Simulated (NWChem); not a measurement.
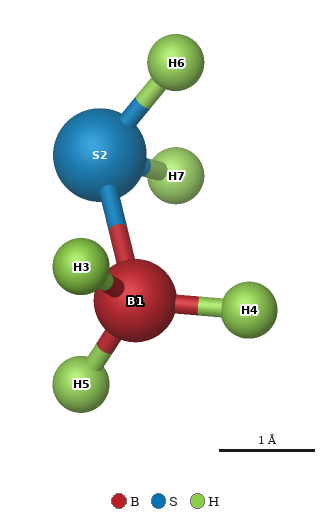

The input geometry (ball-and-stick view, seen at an oblique angle; atoms are numbered from 1 in the order of the input).

Energy and gradient calculation, with input and output: BH₅S (part 1 of 3)

BH₅S, computed with B3LYP/6-31G*, RKS (NWChem 7.3.0).

The geometry comes from this level: PBE0-D4/def2-TZVP.

Input
```
start geom
title "BH5S"
memory 2200 mb

geometry units angstroms noautosym nocenter noautoz
  B    -0.525600   -0.461500   -0.504300
  S     0.568600    0.977600    0.290900
  H    -1.623200    0.036400   -0.431500
  H    -0.344400   -1.447600    0.159700
  H    -0.075400   -0.482100   -1.624500
  H     0.286000    0.903800    1.604900
  H     1.775400    0.405500    0.458900
end

basis "ao basis" cartesian
  * library 6-31G*
end

dft
  xc b3lyp
  grid xfine
  convergence energy 1e-08
  maxiter 100
  mulliken
end

task dft gradient
```

Machine: 1 thread of Intel Xeon (Granite Rapids), 16 GiB of memory available, shared host.

Launched with:
```bash
nwchem geom.nw > geom.out
```

Log
```
Northwest Computational Chemistry Package (NWChem) 7.3.0
             --------------------------------------------------------

           Job information
           ---------------

    nwchem branch   = 7.3.0
    use scalapack   = T
    input           = geom.nw
    prefix          = geom.
    data base       = ./geom.db
    status          = startup
    nproc           =        1

           Memory information
           ------------------

    heap     =     72089598 doubles =      550.0 Mbytes
    stack    =     72089595 doubles =      550.0 Mbytes
    global   =    144179200 doubles =     1100.0 Mbytes (distinct from heap & stack)
    total    =    288358393 doubles =     2200.0 Mbytes
    verify   = yes
    hardfail = no

           Directory information
           ---------------------

  0 permanent = .
  0 scratch   = .

                                NWChem Input Module
                                -------------------

                                       BH5S
                                       ----

 Scaling coordinates for geometry "geometry" by  1.889725989
 (inverse scale =  0.529177249)

                             Geometry "geometry" -> ""
                             -------------------------

 Output coordinates in angstroms (scale by  1.889725989 to convert to a.u.)

  No.       Tag          Charge          X              Y              Z
 ---- ---------------- ---------- -------------- -------------- --------------
    1 B                    5.0000    -0.52560000    -0.46150000    -0.50430000
    2 S                   16.0000     0.56860000     0.97760000     0.29090000
    3 H                    1.0000    -1.62320000     0.03640000    -0.43150000
    4 H                    1.0000    -0.34440000    -1.44760000     0.15970000
    5 H                    1.0000    -0.07540000    -0.48210000    -1.62450000
    6 H                    1.0000     0.28600000     0.90380000     1.60490000
    7 H                    1.0000     1.77540000     0.40550000     0.45890000

      Atomic Mass
      -----------

      B                 11.009310
      S                 31.972070
      H                  1.007825

 Effective nuclear repulsion energy (a.u.)      54.7452193269

            Nuclear Dipole moment (a.u.)
            ----------------------------
        X                 Y               Z
 ---------------- ---------------- ----------------
    12.2605422139    24.0941953270     4.3471256641

            XYZ format geometry
            -------------------
     7
 geometry
 B                    -0.52560000    -0.46150000    -0.50430000
 S                     0.56860000     0.97760000     0.29090000
 H                    -1.62320000     0.03640000    -0.43150000
 H                    -0.34440000    -1.44760000     0.15970000
 H                    -0.07540000    -0.48210000    -1.62450000
 H                     0.28600000     0.90380000     1.60490000
 H                     1.77540000     0.40550000     0.45890000

 ==============================================================================
                                internuclear distances
 ------------------------------------------------------------------------------
       center one      |      center two      | atomic units |  angstroms
 ------------------------------------------------------------------------------
    2 S                |   1 B                |     3.73221  |     1.97500
    3 H                |   1 B                |     2.28175  |     1.20745
    4 H                |   1 B                |     2.27249  |     1.20255
    5 H                |   1 B                |     2.28176  |     1.20746
    6 H                |   2 S                |     2.54370  |     1.34607
    7 H                |   2 S                |     2.54369  |     1.34606
 ------------------------------------------------------------------------------
                         number of included internuclear distances:          6
 ==============================================================================

 ==============================================================================
                                 internuclear angles
 ------------------------------------------------------------------------------
        center 1       |       center 2       |       center 3       |  degrees
 ------------------------------------------------------------------------------
    2 S                |   1 B                |   3 H                |   100.30
    2 S                |   1 B                |   4 H                |   106.96
    2 S                |   1 B                |   5 H                |   100.33
    3 H                |   1 B                |   4 H                |   116.22
    3 H                |   1 B                |   5 H                |   113.70
    4 H                |   1 B                |   5 H                |   116.24
    1 B                |   2 S                |   6 H                |   103.70
    1 B                |   2 S                |   7 H                |   103.73
    6 H                |   2 S                |   7 H                |    92.47
 ------------------------------------------------------------------------------
                            number of included internuclear angles:          9
 ==============================================================================

 Summary of "ao basis" -> "" (cartesian)
 ------------------------------------------------------------------------------
       Tag                 Description            Shells   Functions and Types
 ---------------- ------------------------------  ------  ---------------------
 *                           6-31G*                   on all atoms

                                 NWChem DFT Module
                                 -----------------

                                       BH5S

                      Basis "ao basis" -> "ao basis" (cartesian)
                      -----
  [basis functions not shown]

 Summary of "ao basis" -> "ao basis" (cartesian)
 ------------------------------------------------------------------------------
       Tag                 Description            Shells   Functions and Types
 ---------------- ------------------------------  ------  ---------------------
 B                           6-31G*                  6       15   3s2p1d
 S                           6-31G*                  8       19   4s3p1d
 H                           6-31G*                  2        2   2s

 Summary of "ao basis" -> "ao basis" (cartesian)
 ------------------------------------------------------------------------------
       Tag                 Description            Shells   Functions and Types
 ---------------- ------------------------------  ------  ---------------------
 B                           6-31G*                  6       15   3s2p1d
 S                           6-31G*                  8       19   4s3p1d
 H                           6-31G*                  2        2   2s

  Caching 1-el integrals
  itol2e modified to match energy
  convergence criterion.
  tol_rho modified to match energy
  convergence criterion.

            General Information
            -------------------
          SCF calculation type: DFT
          Wavefunction type:  closed shell.
          No. of atoms     :     7
          No. of electrons :    26
           Alpha electrons :    13
            Beta electrons :    13
          Charge           :     0
          Spin multiplicity:     1
          Use of symmetry is: off; symmetry adaption is: off
          Maximum number of iterations: 100
          AO basis - number of functions:    44
                     number of shells:    24
          Convergence on energy requested:  1.00D-08
          Convergence on density requested:  1.00D-05
          Convergence on gradient requested:  5.00D-04

              XC Information
              --------------
                         B3LYP Method XC Potential
                     Hartree-Fock (Exact) Exchange  0.200
                        Slater Exchange Functional  0.800 local
                    Becke 1988 Exchange Functional  0.720 non-local
              Lee-Yang-Parr Correlation Functional  0.810
                  VWN I RPA Correlation Functional  0.190 local

             Grid Information
             ----------------
          Grid used for XC integration:  xfine
          Radial quadrature: Mura-Knowles
          Angular quadrature: Lebedev.
          Tag              B.-S. Rad. Rad. Pts. Rad. Cut. Ang. Pts.
          ---              ---------- --------- --------- ---------
          B                   0.85      100           8.0      1454
          S                   1.00      125           8.0      1454
          H                   0.35      100          10.0      1202
          Grid pruning is: on
          Number of quadrature shells:   725
          Spatial weights used:  Erf1

          Convergence Information
          -----------------------
          Convergence aids based upon iterative change in
          total energy or number of iterations.
          Levelshifting, if invoked, occurs when the
          HOMO/LUMO gap drops below (HL_TOL):  1.00D-02
          DIIS, if invoked, will attempt to extrapolate
          using up to (NFOCK): 10 stored Fock matrices.

                    Damping( 0%)  Levelshifting(0.5)       DIIS
                  --------------- ------------------- ---------------
          dE  on:    start            ASAP                start
          dE off:    2 iters        100 iters           100 iters

      Screening Tolerance Information
      -------------------------------
          Density screening/tol_rho:  1.00D-11
          AO Gaussian exp screening on grid/accAOfunc:  18
          CD Gaussian exp screening on grid/accCDfunc:  20
          XC Gaussian exp screening on grid/accXCfunc:  20
          Schwarz screening/accCoul:  1.00D-09

      Superposition of Atomic Density Guess
      -------------------------------------

 Sum of atomic energies:        -424.47293214

      Non-variational initial energy
      ------------------------------

 Total energy =    -425.305492
 1-e energy   =    -692.769408
 2-e energy   =     212.718697
 HOMO         =      -0.346308
 LUMO         =       0.092998

   Time after variat. SCF:      0.1

     ---------------------------------------------
      Total Density - Mulliken Population Analysis
     ---------------------------------------------

    Atom       Charge   Shell Charges
 -----------   ------   -------------------------------------------------------
    1 B    5     5.47   2.00  0.59  1.45  0.58  0.76  0.10
    2 S   16    16.05   2.00  2.00  5.98  1.26  2.95  0.51  1.27  0.08
    3 H    1     1.02   0.50  0.52
    4 H    1     1.01   0.50  0.51
    5 H    1     1.02   0.50  0.52
    6 H    1     0.72   0.40  0.32
    7 H    1     0.72   0.40  0.32
   Time prior to 1st pass:      0.1

 Grid_pts file          = ./geom.gridpts.0
 Record size in doubles =  12289        No. of grid_pts per rec  =   3070
 Max. records in memory =    379        Max. recs in file   = *********

 Grid integrated density:      26.000000869274
 Requested integration accuracy:   0.10E-07

           Memory utilization after 1st SCF pass:
           Heap Space remaining (MW):       33.87            33874702
          Stack Space remaining (MW):       72.09            72089164

   convergence    iter        energy       DeltaE   RMS-Dens  Diis-err    time
 ---------------- ----- ----------------- --------- --------- ---------  ------
 d= 0,ls=0.0,diis     1   -425.9706696420 -4.81D+02  2.02D-02  3.38D-01     1.3
 Grid integrated density:      26.000000813415
 Requested integration accuracy:   0.10E-07
 d= 0,ls=0.0,diis     2   -426.0047953461 -3.41D-02  9.78D-03  6.28D-02     2.2
 d= 0,ls=0.0,diis     3   -426.0147497026 -9.95D-03  2.57D-03  1.17D-02     3.2
 d= 0,ls=0.0,diis     4   -426.0165719335 -1.82D-03  4.69D-04  4.01D-04     4.2
 d= 0,ls=0.0,diis     5   -426.0166363740 -6.44D-05  7.25D-05  7.45D-06     5.2
  Resetting Diis
 d= 0,ls=0.0,diis     6   -426.0166376408 -1.27D-06  1.41D-05  1.26D-07     6.1
 d= 0,ls=0.0,diis     7   -426.0166376648 -2.40D-08  4.57D-06  9.18D-09     7.1
 d= 0,ls=0.0,diis     8   -426.0166376649 -1.29D-10  2.27D-06  8.49D-09     8.0

         Total DFT energy =     -426.016637664890
      One electron energy =     -693.858085565827
           Coulomb energy =      244.706933258293
    Exchange-Corr. energy =      -31.610704684276
 Nuclear repulsion energy =       54.745219326920

 Numeric. integr. density =       26.000000015420

     Total iterative time =      7.9s

                       DFT Final Molecular Orbital Analysis
                       ------------------------------------

 Vector    1  Occ=2.000000D+00  E=-8.894912D+01
              MO Center=  5.7D-01,  9.8D-01,  2.9D-01, r^2= 3.6D-03
   Bfn.  Coefficient  Atom+Function         Bfn.  Coefficient  Atom+Function
  ----- ------------  ---------------      ----- ------------  ---------------
    16      0.996107  2 S  s
```

Timing: the NWChem run behind this (7 atoms in its input) took 11 s of wall time on one thread of Intel Xeon 6975P-C (Granite Rapids). The machine was shared with other jobs.
